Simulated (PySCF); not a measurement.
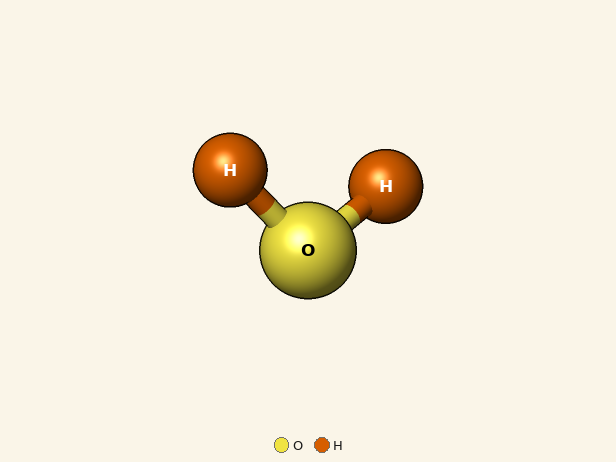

Computed geometry: PBE0-D4/def2-TZVP optimisation. No frequency run is at hand to confirm it as a minimum. Properties computed with RHF-CCSD(T), frozen core/def2-TZVPP, density fitting (PySCF 2.14.0).

> What is the T1 diagnostic?

0.008.

Time and hardware: a run of the CCSD(T)/def2-TZVPP calculation behind this (3 atoms in its input) needed 2.2 s of wall time on 4 threads of Arm Neoverse V2. The host was shared, so the time is rough.
